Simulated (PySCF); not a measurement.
# C8H13NSi: NMR shifts in solvents, part 2 of 2

PySCF 2.14.0. Atoms count from 0.

## (5) NMR shieldings: PBE0/pcSseg-1 in water

Job settings and geometry (Å):

```
{"job": {"kind": "nmr", "xc": "PBE0", "basis": "pcSseg-1", "solvent": "water", "pop": false}, "charge": 0, "multiplicity": 1}
C     -1.981162    -1.001910    -1.230729
Si    -1.222596     0.156910     0.038348
C     -1.798647    -0.301083     1.765859
C     -1.636447     1.950969    -0.354881
C      0.659051    -0.096842    -0.015129
C      1.596475     0.891871    -0.340966
C      2.953491     0.574533    -0.346924
C      3.335026    -0.724124    -0.025687
C      2.335238    -1.647218     0.287045
N      1.041176    -1.349897     0.292912
H     -1.585673    -2.017091    -1.072496
H     -1.728381    -0.694208    -2.257289
H     -3.078467    -1.038162    -1.141754
H     -2.895733    -0.257241     1.853428
H     -1.366627     0.375657     2.519632
H     -1.468252    -1.324553     2.000504
H     -2.727184     2.105444    -0.341879
H     -1.273229     2.240298    -1.353847
H     -1.193659     2.639119     0.382595
H      1.263127     1.903339    -0.586943
H      3.702759     1.330038    -0.598009
H      4.385646    -1.022711    -0.015759
H      2.600997    -2.679622     0.544775
```

Method: GIAO PBE0/pcSseg-1 NMR shielding, non-relativistic, IEF-PCM water.

The log of the run:

```text
coarse grid: 19440 points
cycle   1  E = -656.2088562470  dE =  1.133e+00  |g| = 5.478e-01  |ddm| = 4.420e+00
cycle   2  E = -656.2032942723  dE =  5.562e-03  |g| = 5.764e-01  |ddm| = 9.980e-01
cycle   3  E = -656.2869584456  dE = -8.366e-02  |g| = 5.620e-02  |ddm| = 4.866e-01
cycle   4  E = -656.2873687466  dE = -4.103e-04  |g| = 3.680e-02  |ddm| = 6.056e-02
cycle   5  E = -656.2876445231  dE = -2.758e-04  |g| = 7.877e-03  |ddm| = 3.437e-02
cycle   6  E = -656.2876583321  dE = -1.381e-05  |g| = 2.902e-03  |ddm| = 1.082e-02
cycle   7  E = -656.2876604228  dE = -2.091e-06  |g| = 5.613e-04  |ddm| = 2.821e-03
final grid: 182424 points
cycle   8  E = -656.3440566407  dE = -4.346e-05  |g| = 8.798e-03  |ddm| = 4.105e-02
cycle   9  E = -656.3440549692  dE =  1.672e-06  |g| = 9.363e-03  |ddm| = 1.648e-02
cycle  10  E = -656.3440766514  dE = -2.168e-05  |g| = 9.223e-04  |ddm| = 7.761e-03
cycle  11  E = -656.3440768214  dE = -1.700e-07  |g| = 3.735e-04  |ddm| = 1.028e-03
cycle  12  E = -656.3440768508  dE = -2.938e-08  |g| = 7.612e-05  |ddm| = 3.431e-04
cycle  13  E = -656.3440768522  dE = -1.334e-09  |g| = 2.652e-05  |ddm| = 1.118e-04
cycle  14  E = -656.3440768523  dE = -1.683e-10  |g| = 6.925e-06  |ddm| = 2.899e-05
converged SCF energy = -656.3440768523

GIAO shielding tensors (ppm)
atom      isotropic    diamagn.    paramagn.     s11        s22        s33       span
  0 C      186.241     255.903     -69.662    183.118    185.158    190.447      7.329
  1 Si     357.859     883.618    -525.759    336.314    359.768    377.496     41.182
  2 C      186.383     255.909     -69.525    182.916    185.845    190.388      7.472
  3 C      188.448     256.494     -68.046    183.930    189.431    191.982      8.052
  4 C        9.252     261.743    -252.491    -92.693    -37.991    158.439    251.131
  5 C       48.973     256.956    -207.984    -74.711     45.852    175.777    250.489
  6 C       42.860     252.994    -210.134    -74.022     21.228    181.374    255.396
  7 C       55.435     259.754    -204.319    -58.237     47.746    176.795    235.032
  8 C       28.407     250.874    -222.468    -86.072     25.639    145.653    231.725
  9 N      -99.347     334.667    -434.015   -408.802   -192.960    303.721    712.523
 10 H       30.752      32.217      -1.465     25.405     29.270     37.579     12.174
 11 H       31.166      31.685      -0.519     26.891     28.870     37.738     10.848
 12 H       30.991      29.628       1.364     26.890     27.970     38.113     11.223
 13 H       31.001      29.628       1.373     26.801     28.057     38.145     11.344
 14 H       31.183      31.805      -0.622     27.062     28.835     37.652     10.590
 15 H       30.680      32.102      -1.421     25.415     29.044     37.582     12.168
 16 H       30.862      29.543       1.318     26.192     28.620     37.773     11.581
 17 H       30.753      32.272      -1.519     26.842     27.874     37.542     10.699
 18 H       30.799      32.198      -1.399     27.049     27.789     37.560     10.511
 19 H       23.443      34.344     -10.901     19.270     20.855     30.204     10.934
 20 H       23.294      29.722      -6.428     19.798     23.497     26.587      6.789
 21 H       23.771      28.804      -5.033     20.799     23.816     26.698      5.899
 22 H       22.312      29.659      -7.347     18.094     22.619     26.224      8.130
```

Run time: 72 s. Hardware: 1 thread of Intel Xeon Platinum 8488C, shared host; peak memory 1.4 GiB.

This run: δ C4 176.2, C8 157.1, C6 142.6, C5 136.5, H22 8.93, H20 7.95 ppm.

## (6) NMR shieldings: WP04/pcSseg-1 in chloroform

Settings changed since step 5:

```diff
@@ -1,2 +1,2 @@
-{"job": {"kind": "nmr", "xc": "PBE0", "basis": "pcSseg-1", "solvent": "water", "pop": false}, "charge": 0, "multiplicity": 1}
+{"job": {"kind": "nmr", "xc": "WP04", "basis": "pcSseg-1", "solvent": "chloroform", "pop": false}, "charge": 0, "multiplicity": 1}
 C     -1.981162    -1.001910    -1.230729
```

Method: GIAO WP04/pcSseg-1 NMR shielding, non-relativistic, IEF-PCM chloroform.

The log of the run:

```text
coarse grid: 19440 points
cycle   1  E = -669.0479638102  dE =  9.605e-01  |g| = 9.185e-01  |ddm| = 4.546e+00
cycle   2  E = -668.9440282275  dE =  1.039e-01  |g| = 1.101e+00  |ddm| = 1.763e+00
cycle   3  E = -669.2541242270  dE = -3.101e-01  |g| = 1.858e-01  |ddm| = 1.049e+00
cycle   4  E = -669.2604974628  dE = -6.373e-03  |g| = 7.192e-02  |ddm| = 1.789e-01
cycle   5  E = -669.2616191377  dE = -1.122e-03  |g| = 1.654e-02  |ddm| = 6.971e-02
cycle   6  E = -669.2616784626  dE = -5.932e-05  |g| = 8.215e-03  |ddm| = 2.228e-02
cycle   7  E = -669.2616955464  dE = -1.708e-05  |g| = 1.449e-03  |ddm| = 7.017e-03
cycle   8  E = -669.2616960780  dE = -5.316e-07  |g| = 2.614e-04  |ddm| = 1.476e-03
final grid: 182424 points
cycle   9  E = -669.3462829326  dE = -7.183e-05  |g| = 9.546e-03  |ddm| = 5.088e-02
cycle  10  E = -669.3462742794  dE =  8.653e-06  |g| = 1.131e-02  |ddm| = 1.810e-02
cycle  11  E = -669.3463062990  dE = -3.202e-05  |g| = 1.179e-03  |ddm| = 9.176e-03
cycle  12  E = -669.3463065763  dE = -2.773e-07  |g| = 4.971e-04  |ddm| = 1.354e-03
cycle  13  E = -669.3463066281  dE = -5.179e-08  |g| = 1.349e-04  |ddm| = 4.373e-04
cycle  14  E = -669.3463066320  dE = -3.939e-09  |g| = 5.238e-05  |ddm| = 1.596e-04
cycle  15  E = -669.3463066327  dE = -6.510e-10  |g| = 1.732e-05  |ddm| = 5.601e-05
converged SCF energy = -669.3463066327

GIAO shielding tensors (ppm)
atom      isotropic    diamagn.    paramagn.     s11        s22        s33       span
  0 C      173.457     256.724     -83.267    170.646    172.517    177.209      6.564
  1 Si     345.336     886.878    -541.542    323.859    350.049    362.100     38.241
  2 C      173.582     256.691     -83.110    170.475    173.217    177.053      6.577
  3 C      175.331     257.045     -81.713    171.513    176.014    178.467      6.954
  4 C       -3.416     263.826    -267.242   -103.557    -51.556    144.866    248.423
  5 C       38.016     259.026    -221.010    -84.312     36.191    162.169    246.480
  6 C       32.405     253.842    -221.437    -83.399     13.409    167.204    250.603
  7 C       44.809     259.235    -214.425    -67.286     38.009    163.704    230.990
  8 C       16.867     252.495    -235.628    -98.498     16.094    133.004    231.502
  9 N     -113.938     336.456    -450.394   -421.231   -205.767    285.183    706.414
 10 H       30.951      33.274      -2.323     26.032     29.651     37.170     11.139
 11 H       31.493      32.653      -1.159     27.660     29.453     37.367      9.708
 12 H       31.357      29.657       1.700     27.699     28.590     37.783     10.084
 13 H       31.372      29.653       1.719     27.622     28.677     37.816     10.195
 14 H       31.499      32.816      -1.318     27.813     29.410     37.273      9.461
 15 H       30.885      33.109      -2.223     26.042     29.436     37.177     11.135
 16 H       31.211      29.547       1.665     27.014     29.176     37.444     10.430
 17 H       31.095      33.259      -2.164     27.604     28.540     37.141      9.538
 18 H       31.130      33.162      -2.032     27.802     28.440     37.147      9.345
 19 H       24.191      35.955     -11.764     20.175     21.595     30.803     10.627
 20 H       24.073      30.025      -5.951     20.732     24.053     27.435      6.703
 21 H       24.511      28.624      -4.113     21.597     24.437     27.499      5.902
 22 H       22.967      30.191      -7.223     19.022     22.980     26.900      7.879
```

Run time: 65 s. Hardware: 1 thread of Intel Xeon Platinum 8488C, shared host; peak memory 1.4 GiB.

Key values: δ C4 176.5, C8 156.2, C6 140.7, C5 135.1, H22 8.58, H20 7.47 ppm.

## (7) Nuclear shieldings: wB97X-D/pcSseg-1 in chloroform

Settings changed since step 6:

```diff
@@ -1,2 +1,2 @@
-{"job": {"kind": "nmr", "xc": "WP04", "basis": "pcSseg-1", "solvent": "chloroform", "pop": false}, "charge": 0, "multiplicity": 1}
+{"job": {"kind": "nmr", "xc": "wB97X-D", "basis": "pcSseg-1", "solvent": "chloroform", "pop": false}, "charge": 0, "multiplicity": 1}
 C     -1.981162    -1.001910    -1.230729
```

Method: GIAO wB97X-D/pcSseg-1 NMR shielding, non-relativistic, IEF-PCM chloroform.

The log of the run:

```text
coarse grid: 19440 points
cycle   1  E = -656.6585199224  dE =  1.480e+00  |g| = 4.262e-01  |ddm| = 4.351e+00
cycle   2  E = -656.6862761780  dE = -2.776e-02  |g| = 3.343e-01  |ddm| = 6.935e-01
cycle   3  E = -656.7099298132  dE = -2.365e-02  |g| = 6.477e-02  |ddm| = 2.787e-01
cycle   4  E = -656.7107067217  dE = -7.769e-04  |g| = 3.505e-02  |ddm| = 8.246e-02
cycle   5  E = -656.7109827065  dE = -2.760e-04  |g| = 4.233e-03  |ddm| = 3.890e-02
cycle   6  E = -656.7109887061  dE = -6.000e-06  |g| = 1.599e-03  |ddm| = 9.155e-03
final grid: 182424 points
cycle   7  E = -656.7768945227  dE = -2.459e-04  |g| = 5.718e-03  |ddm| = 5.265e-02
cycle   8  E = -656.7768991530  dE = -4.630e-06  |g| = 4.547e-03  |ddm| = 9.654e-03
cycle   9  E = -656.7769033100  dE = -4.157e-06  |g| = 8.386e-04  |ddm| = 3.212e-03
cycle  10  E = -656.7769034612  dE = -1.512e-07  |g| = 4.431e-04  |ddm| = 1.359e-03
cycle  11  E = -656.7769035088  dE = -4.764e-08  |g| = 9.322e-05  |ddm| = 4.899e-04
cycle  12  E = -656.7769035118  dE = -2.963e-09  |g| = 3.426e-05  |ddm| = 1.556e-04
cycle  13  E = -656.7769035124  dE = -5.855e-10  |g| = 1.305e-05  |ddm| = 7.091e-05
converged SCF energy = -656.7769035124

GIAO shielding tensors (ppm)
atom      isotropic    diamagn.    paramagn.     s11        s22        s33       span
  0 C      186.138     256.169     -70.031    183.216    185.359    189.839      6.623
  1 Si     357.950     883.563    -525.613    337.001    359.533    377.316     40.315
  2 C      186.250     256.158     -69.909    182.971    186.017    189.761      6.790
  3 C      188.066     256.846     -68.779    183.796    189.200    191.203      7.408
  4 C        8.739     261.877    -253.138    -95.210    -37.940    159.367    254.577
  5 C       48.971     257.850    -208.879    -76.798     48.208    175.501    252.299
  6 C       42.124     253.907    -211.784    -77.113     22.275    181.209    258.322
  7 C       55.374     260.529    -205.155    -60.234     49.703    176.652    236.886
  8 C       27.198     250.857    -223.659    -89.750     25.313    146.031    235.781
  9 N     -105.686     334.623    -440.309   -421.779   -200.717    305.438    727.217
 10 H       30.753      32.406      -1.653     25.401     29.273     37.584     12.183
 11 H       31.333      31.950      -0.617     27.091     29.066     37.844     10.753
 12 H       31.173      29.711       1.463     27.119     28.169     38.232     11.113
 13 H       31.187      29.709       1.478     27.036     28.259     38.266     11.230
 14 H       31.342      32.073      -0.732     27.251     29.025     37.748     10.497
 15 H       30.681      32.277      -1.597     25.412     29.045     37.585     12.173
 16 H       30.985      29.636       1.349     26.362     28.746     37.845     11.484
 17 H       30.909      32.581      -1.672     27.056     28.080     37.591     10.535
 18 H       30.947      32.496      -1.550     27.255     27.982     37.603     10.348
 19 H       23.682      34.727     -11.045     19.563     21.051     30.432     10.869
 20 H       23.509      29.791      -6.282     20.095     23.635     26.796      6.701
 21 H       23.994      28.774      -4.781     21.063     23.966     26.953      5.890
 22 H       22.439      29.817      -7.378     18.269     22.666     26.382      8.113
```

Run time: 71 s. Hardware: 1 thread of Intel Xeon Platinum 8488C, shared host; peak memory 1.5 GiB.

In short: δ C4 176.5, C8 158.1, C6 143.2, C5 136.3, H22 8.92, H20 7.85 ppm.

## (8) Run by run: NMR shifts

Shifts (ppm) of some atoms, chosen among heavy atoms and hydrogens apart, with basis size and wall time:

```tsv
run	C8	C6	C7	H20	H19	Si1	N9	functions	time
PBE0/pcSseg-1 in acetonitrile	157.1	142.5	130.0	7.93	7.78	-6.1	368.4	242	58 s
PBE0/pcSseg-1 in chloroform	156.7	141.4	129.1	7.82	7.68	-6.3	372.7	242	58 s
PBE0/pcSseg-1 in water	157.1	142.6	130.1	7.95	7.80	-6.1	367.9	242	72 s
WP04/pcSseg-1 in chloroform	156.2	140.7	128.3	7.47	7.36	-6.7	363.6	242	65 s
wB97X-D/pcSseg-1 in chloroform	158.1	143.2	129.9	7.85	7.68	-5.1	371.9	242	71 s
```

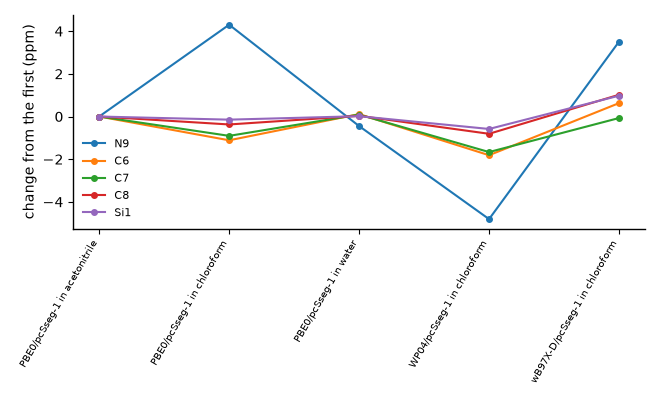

How five of the tabulated atoms move from run to run.

## (9) Outcome

What follows sums up all 2 parts.

```
                                                                             quantity                                        value
                                                 rotational constants (main isotopes)                         2.04, 0.75, 0.66 GHz
13C shifts against TMS (PBE0/pcSseg-1, acetonitrile, means over atoms taken as alike)  176.2, 157.1, 142.5, 136.4, 130.0, -1.5 ppm
 1H shifts against TMS (PBE0/pcSseg-1, acetonitrile, means over atoms taken as alike)             8.93, 7.93, 7.78, 7.46, 0.33 ppm
                                29Si shifts against TMS (PBE0/pcSseg-1, acetonitrile)                                     -6.1 ppm
                                 15N shifts against NH3 (PBE0/pcSseg-1, acetonitrile)                                    368.4 ppm
                                        range of the shift of N9 (PBE0/pcSseg-1 runs)                           367.9 to 372.7 ppm
```

**Reading.** The optimisation took 11 steps and gained 0.245 eV; among the close pairs (by a distance rule), C0–H10 changed most, from 1.055 to 1.101 Å. No frequency check was run at this level, so the end point may be a saddle. At PBE0/pcSseg-1: Shielding is most anisotropic at N9 (span 714 ppm, paramagnetic term -434 ppm). NICS(1)zz of -28 ppm above the planar ring from C4 marks a diatropic (aromatic) ring current. At one level, PBE0/pcSseg-1: Across the 3 runs the shift of N9 moves most, between 367.9 (PBE0/pcSseg-1 in water) and 372.7 ppm (PBE0/pcSseg-1 in chloroform).
